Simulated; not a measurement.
# Barriers and T(E) in SiC/AlN/HfB2, part 3 of 5

Is SiC/AlN/HfB2 a contact for electrons or for holes? The semiconductor is SiC zinc blende(111), undoped, with its far face capped by hydrogen, and the metal is HfB2 AlB2(0001), with AlN wurtzite(0001) between them (whole bilayers). After relaxation the nearest pair at the metal is B–Al at 2.67 Å, at a slant. The common net has a side of 3.114 Å, which strains the semiconductor by +0.5 %, the layer between by -0.5 % and the metal by -1.1 %, against typed lattice constants near PBE's. The first steps treat the bulk crystals alone.

PBE DFT, plane waves, PAW files (the session's first sound run).

So far: Set-up; The strained electrode, 6 atoms, electrode SiC zinc blende(111); Layer spacing of the electrode, 3 atoms, electrode HfB2 AlB2(0001); Relaxation.

### Step 4. Relaxation (continued)

Relaxation path:

```tsv
step	energy less that of the first step (eV)	largest force component (eV/Å)
1	0.0000	6.0650
2	-1.4526	2.5938
3	-2.2397	2.8843
4	-2.8737	2.1873
5	-3.2531	0.5958
6	-3.4544	0.5472
7	-3.3670	2.0223
8	-3.4960	0.0842
9	-3.5013	0.0435
10	-3.5014	0.0228
```

Relaxation step 7 was tried and not accepted.

Forces are held to the 6 operations that the run works with; a distortion that breaks them can't arise in this run.

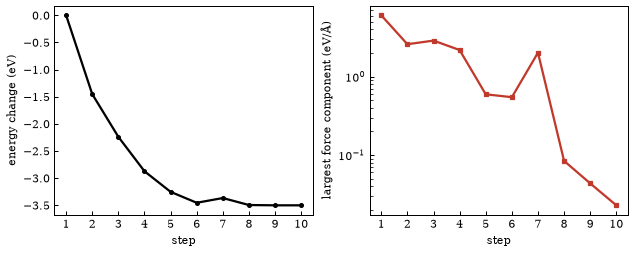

Energy and largest force along the relaxation.

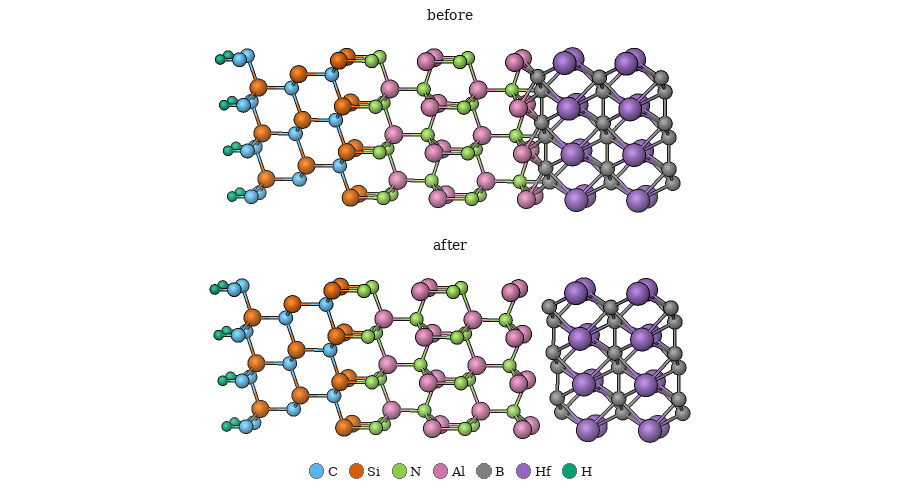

Before and after, at one scale. Bonds to atoms that aren't drawn are left out.

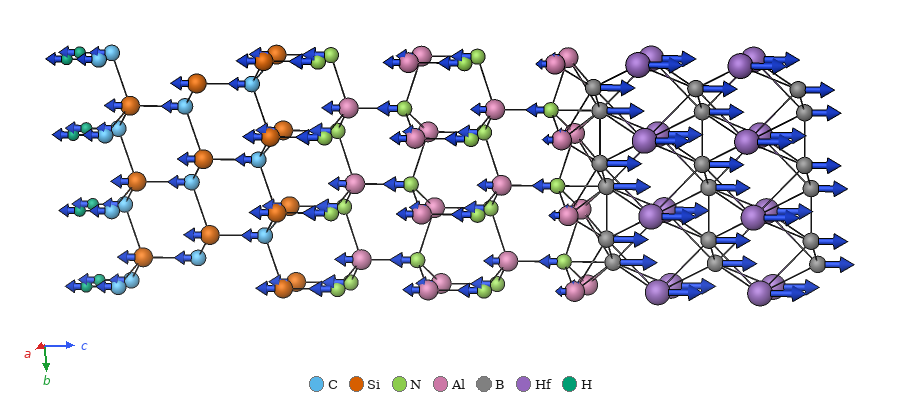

Displacements in the relaxation, exaggerated; the longest in the cell stands for 0.70 Å. 1×3×1 cells are drawn. Some periodic images of atoms are drawn too.

The atoms that moved most (Å):

```tsv
atom	dx	dy	dz	length
B15	0.000	0.000	0.703	0.703
Hf20	0.000	0.000	0.677	0.677
B16	0.000	0.000	0.657	0.657
B19	0.000	0.000	0.653	0.653
B18	0.000	0.000	0.652	0.652
Hf17	0.000	0.000	0.651	0.651
B22	0.000	0.000	0.561	0.561
B21	0.000	0.000	0.561	0.561
```

Numbers from this step:

```
free energy  : -38755.7443 eV
Fermi energy : 7.327 eV
```

The largest force component on a free atom ends at 0.023 eV/Å. At one or more of this run's solves the program warned of density in the dipole ramp over its bound, where dipole, forces and levels can be off.

### Step 5. The contact's transmission, atomic planes in the barrier 4, gap between the electrodes 7.09 Å

This step: PBE DFT, plane waves, PAW files; ballistic transmission by layer matching between semi-infinite leads.

System of this step: SiC/AlN/HfB2. The cell holds 37 atoms: 7 C, 7 Si, 2 N, 2 Al, 12 B, 6 Hf and 1 H. Cell: a = 3.114 Å, b = 3.114 Å, c = 57.210 Å, α = 90.0°, β = 90.0°, γ = 120.0°. Regions: left electrode, 14 atoms (7 C and 7 Si); barrier, 4 atoms (2 N and 2 Al); right electrode, 18 atoms (12 B and 6 Hf). Vacuum lies along c.

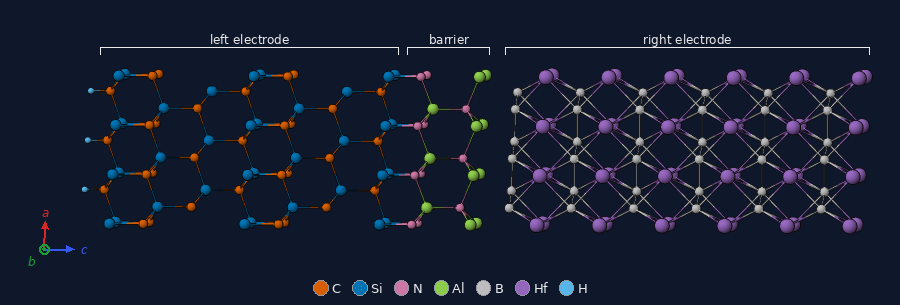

The cell of this step (carbon orange, silicon blue, nitrogen pink, aluminium green, boron light grey, hafnium purple, hydrogen blue). Bonds to atoms that aren't drawn are left out. 3×1×1 cells are drawn. Some periodic images of atoms are drawn too.

The semiconductor is one lead and the metal the other. The lead's open channels mark its band edges against the Fermi level.

input.yaml reads:

```yaml
crystal:
  lattice:
    - [3.114, 0.0, 0.0]
    - [-1.557, 2.6968031074, 0.0]
    - [0.0, 0.0, 57.2103887529]
  atoms:
    - { symbol: C, position: [0.66666667, 0.33333333, 0.1415826771] }
    - { symbol: Si, position: [0.0, 0.0, 0.1525697601] }
    - { symbol: C, position: [0.0, 0.0, 0.1857345211] }
    - { symbol: Si, position: [0.33333333, 0.66666667, 0.1967216041] }
    - { symbol: C, position: [0.33333333, 0.66666667, 0.229886365] }
    - { symbol: Si, position: [0.66666667, 0.33333333, 0.240873448] }
    - { symbol: C, position: [0.66666667, 0.33333333, 0.274038209] }
    - { symbol: Si, position: [0.0, 0.0, 0.2850252919] }
    - { symbol: C, position: [0.0, 0.0, 0.3181900529] }
    - { symbol: Si, position: [0.33333333, 0.66666667, 0.3291771359] }
    - { symbol: C, position: [0.33333333, 0.66666667, 0.3623418968] }
    - { symbol: Si, position: [0.66666667, 0.33333333, 0.3733289798] }
    - { symbol: C, position: [0.66666667, 0.33333333, 0.4067639027] }
    - { symbol: Si, position: [0.0, 0.0, 0.4169599337] }
    - { symbol: "N", position: [0.0, 0.0, 0.4486020553] }
    - { symbol: Al, position: [0.33333333, 0.66666667, 0.4604244488] }
    - { symbol: "N", position: [0.33333333, 0.66666667, 0.4929932839] }
    - { symbol: Al, position: [0.0, 0.0, 0.5060226666] }
    - { symbol: B, position: [0.33333333, 0.66666667, 0.5412255241] }
    - { symbol: B, position: [0.66666667, 0.33333333, 0.540432013] }
    - { symbol: Hf, position: [0.0, 0.0, 0.5710720247] }
    - { symbol: B, position: [0.33333333, 0.66666667, 0.6018384439] }
    - { symbol: B, position: [0.66666667, 0.33333333, 0.6018384439] }
    - { symbol: Hf, position: [0.0, 0.0, 0.6324835724] }
    - { symbol: B, position: [0.33333333, 0.66666667, 0.6631287008] }
    - { symbol: B, position: [0.66666667, 0.33333333, 0.6631287008] }
    - { symbol: Hf, position: [0.0, 0.0, 0.6937738293] }
    - { symbol: B, position: [0.33333333, 0.66666667, 0.7244189577] }
    - { symbol: B, position: [0.66666667, 0.33333333, 0.7244189577] }
    - { symbol: Hf, position: [0.0, 0.0, 0.7550640862] }
    - { symbol: B, position: [0.33333333, 0.66666667, 0.7857092146] }
    - { symbol: B, position: [0.66666667, 0.33333333, 0.7857092146] }
    - { symbol: Hf, position: [0.0, 0.0, 0.8163543431] }
    - { symbol: B, position: [0.33333333, 0.66666667, 0.8469994715] }
    - { symbol: B, position: [0.66666667, 0.33333333, 0.8469994715] }
    - { symbol: Hf, position: [0.0, 0.0, 0.8776446] }
    - { symbol: H, position: [0.66666667, 0.33333333, 0.1223554] }
kpoints:
  mp_grid: { grid: [12, 12, 1] }
scf:
  occupations: { method: fermi_dirac, width: 0.1 }
  max_iter: 150
hamiltonian:
  xc: pbe
efield:
  axis: 3
  dipole_correction: true
output:
  transmission:
    kmesh: [18, 18]
    e_range: [-2.5, 2.5]
    de: 0.05
    leads: [[5, 7], [27, 30]]
  dos: { projected: true, e_range: [-6, 5], de: 0.05 }
  write_potential: true
  write_density: true
  volumetric_format: npy
  elf: true
```

Run with:

```sh
$ dft run input.yaml --threads 4 --pin off --max-ram 16384MiB --backend cpu --events-out ev --progress --plain --runs-dir out
```

Numbers of over 12 decimals in the logs are rounded to 6 here.

The program printed:

```text
[...]
Crystal: 37 atoms, lattice volume = 480.444 Å³
Basis set: ecut = 420 eV, 9359 PW (Γ)
Bands: 170, of which v1, the nominal top of the filled ones, is band 133 counted from 1 (132 counted from 0)
Symmetry: 6 space group operations
[...]
k-points: 19 of 144 (time reversal used)
[...]
SCF iter   1: F=—  HF=-104288.330322 eV  |F-HF|=—  |Δ(HF+E_count)|=         —  Δρ=5.75e-3  dr2=1.62e1  ethr=1.77e-3  p=-0.193 e·Å  D=-7.28e-2 V/Å  ΔV_dip=4.17 eV  dr2_dipole=2.99e1  V_vac-E_F(+/−)=5.57/1.44 eV  ⟨swp⟩=9.2  Hψ=17974  notcnv=0  defer=141
[...]
SCF iter  13: F=-104288.086206 eV  HF=-104288.086206 eV  |F-HF|=8.88e-10  |Δ(HF+E_count)|=   9.92e-9  Δρ=1.06e-6  dr2=6.34e-9  ethr=3.77e-11  p=-0.087 e·Å  D=-3.26e-2 V/Å  ΔV_dip=1.87 eV  dr2_dipole=1.35e-9  V_vac-E_F(+/−)=4.60/2.77 eV  ⟨swp⟩=20.1  Hψ=13843  notcnv=0
[...]
SCF 1 converged in 13 iterations: F = -104288.086206 eV  dr2 = 6.34e-9
[...]
transmission: 174 of 1739 steps passed
transmission: 350 of 1739 steps passed
[...]
transmission: 1739 of 1739 steps passed
WARN: The output density's exchange-correlation potential varies sharply where the density is thin. Do not read a vacuum level from v_tot or v_xc, or from such a field of the output density. On a cell that repeats whose density bears no net charge and no dipole along the vacuum's axis use v_es (v_loc + v_h of the components); under efield.dipole_correction with no amplitude use v_es + v_field, which holds any externa [...]
SCF converged after 13 iterations
Free energy (F): -104288.086206 eV
[...]
Internal energy: -104287.973670 eV  (E = F + TS)
E sigma→0 (E₀):  -104288.029938 eV
Entropy (-TS):   -0.112536 eV (-3.042 meV/atom)
Fermi energy:    10.966163 eV
Dipole field:    D = -0.032582 V/Å  (p = -0.086509 e·Å, saw-weighted, corrected)
Work function:   Φ+ = 4.6003 eV (in doubt: plateau slope 2.2e-1 eV/Å)   Φ− = 2.7715 eV
[...]
--- Band table (eV; the first three rows and the last of 19) ---
  k-point 0: bands = [... 129 lower, 10.7504, 11.4147, 11.6561, 11.6561, 12.0235, 12.0235, 12.2074, 12.2447, ... 33 higher]
  k-point 1: bands = [... 129 lower, 10.6420, 11.1761, 11.5894, 11.6496, 12.1741, 12.1918, 12.2310, 12.4946, ... 33 higher]
  k-point 2: bands = [... 129 lower, 10.2718, 10.3906, 10.8221, 10.8496, 12.1431, 12.4824, 12.6029, 12.7721, ... 33 higher]
  k-point 18: bands = [... 129 lower, 8.3544, 9.5602, 10.1604, 11.1459, 11.1459, 13.0190, 13.0585, 13.0899, ... 33 higher]
--- Transmission ---
  basis      : 73 plane waves across, 47 finite elements along
  points     : 37, standing for a mesh of 18 x 18
  energies   : 101 from -2.500000 to 2.500000 eV about the Fermi level, 0.050000 eV apart; the leads are filled to 0.000000 eV, and channels, transmission and decay are at 0.000000 eV
  crystal 0  : C1Si1, at the sites [5, 7], period 2.5259 Å, over 15.16 Å; its Hamiltonian steps by up to 117.1 meV: too much for a lead, lay more layers or, if its atoms are ordered, name the step of that order
    offset         : up to 0.0000 Å between an atom of the period and one for which it stands
    channels       : 2.777778e-2 a spin
    conductance    : none, the energies end too early or step too widely for 300 K: set another output.transmission.e_range or a lower de, or, where they end at an eighth of basis.ecutwfc, a higher one
    slowest decay  : 0.0761 /Å at (0.4444, 0.0556)
  crystal 1  : B2Hf1, at the sites [27, 30], period 3.5064 Å, over 18.70 Å; its Hamiltonian steps by up to 74.2 meV: too much for a lead, lay more layers or, if its atoms are ordered, name the step of that order
[...]
channels       : 2.438272e-1 a spin
[...]
slowest decay  : 0.0536 /Å at (0.2222, 0.1667)
  junction   : crystal 0 to crystal 1, 16.94 to 41.27 Å
    transmission   : 0.000000e0 a spin
[...]
```

Run time: 3.3 min. Hardware: 4 threads of Arm Neoverse V1, shared host; peak memory 3 GiB; 13 min of CPU time.

In the SCF lines HF is the Harris–Foulkes energy and dr2 the Hartree energy of the density residual, in eV; the loop may stop once dr2 is under the threshold and the program's other checks hold. Hψ counts applications of the Hamiltonian.

Numbers from this step:

| Quantity | Value |
| --- | --- |
| free energy | -104288.0862 eV |
| Fermi energy | 10.97 eV |
| level to which the leads are filled | 0 eV from the Fermi level |
| transmission at the Fermi level (a spin, zone mean) | 0 |
| channels of the lower lead | 0.02778 |
| channels of the upper lead | 0.2438 |
| potential step in the lower lead | 117.1 meV |
| potential step in the upper lead | 74.2 meV |

One spin. Transmission, zone mean against energy, zero at the Fermi level:

```tsv
energy (eV)	transmission, zone mean
-2.5000	0.0191
-2.3500	0.0263
-2.2500	0.0473
-2.0000	0.00435
-1.7500	0.00280
-1.5000	3.2e-5
-1.2500	0
-1.0000	0
-0.7500	0
-0.5000	0
-0.2500	0
0.0000	0
0.2500	0
0.5000	0.00362
0.7500	0.0293
1.0000	0.0648
1.2500	0.0957
1.5000	0.113
1.5500	0.124
1.7500	0.105
1.9000	0.122
2.0000	0.102
2.2500	0.108
2.5000	0.131
```

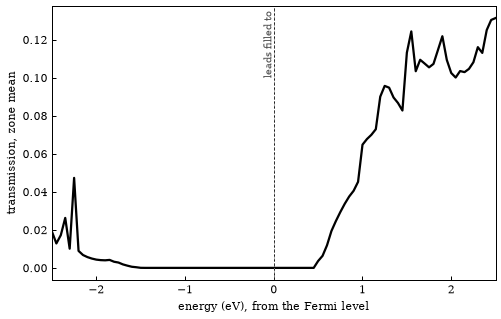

Transmission, zone mean, plotted against energy.

One spin. The open channels, zone mean by energy, zero at the Fermi level:

```tsv
energy (eV)	lower lead	upper lead
-2.5000	0.972	0.657
-2.2500	0.657	0.787
-2.0000	0.435	0.806
-1.7500	0.25	0.769
-1.5000	0.00309	0.824
-1.2500	0	0.620
-1.0000	0	0.522
-0.7500	0	0.503
-0.5000	0	0.225
-0.2500	0	0.262
0.0000	0.0278	0.244
0.2500	0.0648	0.448
0.5000	0.139	0.559
0.7500	0.176	0.713
1.0000	0.306	0.898
1.2500	0.343	1.02
1.5000	0.472	1.39
1.7500	0.528	1.59
2.0000	0.602	1.68
2.2500	0.713	1.68
2.5000	0.898	1.76
```

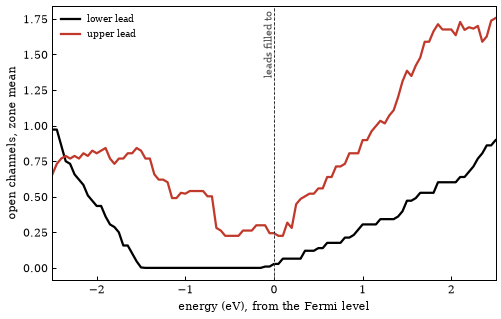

Open channels, zone mean against energy.

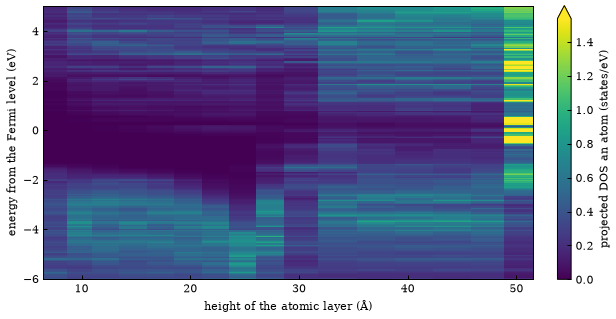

Projected DOS an atom over height of the atomic layer and energy from the Fermi level. Layers: H C Si C Si C Si C Si C Si C Si C Si N Al N Al B2 Hf B2 Hf B2 Hf B2 Hf B2 Hf B2 Hf; projections on atoms miss part of the total, and the computed bands can run out at the top of the range; a column is the mean of 2 neighbouring layers, the last of those left over.

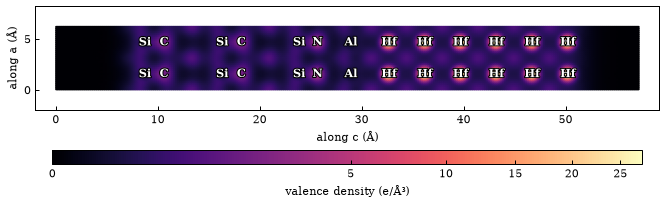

Valence density in the ca plane at fractional y = 0.000, with atoms of Si and C and N and Al and Hf within 0.2 Å of it. It is the smooth field of the valence electrons, not physical close to the nuclei. The map starts off the cell's origin, so that atoms lie inside it. The colour scale is stretched toward low values.

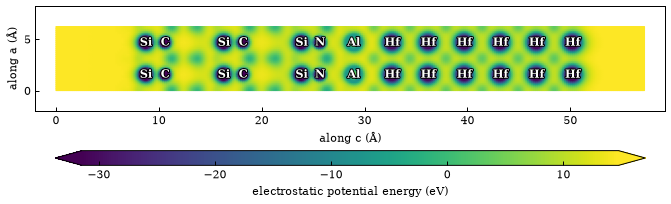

Electrostatic potential energy in the ca plane at fractional y = 0.000, with atoms of Si and C and N and Al and Hf within 0.2 Å of it. With pseudopotentials it is smooth inside the atoms' cores, unlike the true potential. The map starts off the cell's origin, so that atoms lie inside it.

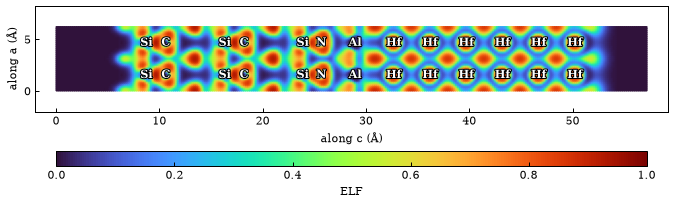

ELF in the ca plane at fractional y = 0.000, with atoms of Si and C and N and Al and Hf within 0.2 Å of it. It is the smooth field of the valence electrons, not physical close to the nuclei. The map starts off the cell's origin, so that atoms lie inside it.

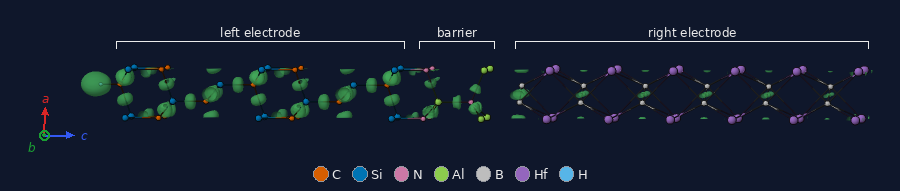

Surface of ELF = 0.85. Bonds to atoms that aren't drawn are left out. H lies hidden behind other atoms in this view.

The semiconductor's channels close between -1.50 and -0.10 eV. In the worse lead the potential repeats within 117 meV, which the program flags as too much for a lead, so a field runs through the lead, as a polar stacking gives, or the lead is short. At one or more of this run's solves the program warned of density in the dipole ramp over its bound, where dipole, forces and levels can be off.

(Continued in part 4 of 5.)

[Logs are printed without paths, hosts, clocks, repeated set-up lines and the standing remarks that a program may print on its own settings, such as how far it seeks lower states.]

[Hosts, paths, dates, database ids (printed as entryN), source tags and the programs' standing remarks are cut or masked in the printed files.]
